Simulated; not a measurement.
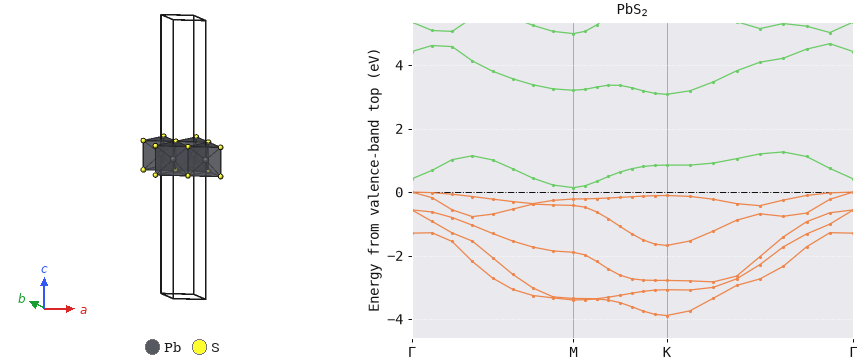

Figure made from data computed with an electronic-structure code.

Band structure, beside the structure. Energies are counted from the top of the valence band.

Input of the run:

```
crystal:
  lattice:
    - [3.7260259813, 0.0, 0.0]
    - [-1.8630129907, 3.2268331549, 0.0]
    - [0.0, 0.0, 32.0]
  atoms:
    - { symbol: Pb, position: [0.0, 0.0, 0.5] }
    - { symbol: S, position: [0.3333333333, 0.6666666667, 0.5524552423] }
    - { symbol: S, position: [0.3333333333, 0.6666666667, 0.4475447577] }
  periodic: [true, true, false]
basis:
  ecutwfc: 420
kpoints:
  mp_grid: { grid: [12, 12, 1] }
  band_path:
    path:
      - [0, 0, 0]
      - [0.5, 0, 0]
      - [0.333333333333, 0.333333333333, 0]
      - [0, 0, 0]
    npoints: 8
hamiltonian:
  xc: pbe
  dispersion: d3bj
scf:
  occupations: { method: gaussian, width: 0.01 }
output:
  forces: true
  stress: true
  eigenvalues: true
efield:
  axis: 3
  amplitude: 0.2
```

Metal, semiconductor or insulator, and what is the gap?

A semiconductor. The gap along this path is 0.14 eV and indirect, from the valence-band top at Γ to the conduction-band bottom at M; the smallest direct gap is 0.36 eV, at M.

How much do the top valence band and the lowest conduction band disperse along the path?

The top valence band spans 0.4 eV and the lowest conduction band 1.1 eV.

Spin-orbit coupling is left out, which matters for Pb.

The PBE+D3(BJ) single point behind this (3 atoms in its input) took 23 s (wall time) on one thread (processor not recorded). The program was a development build.
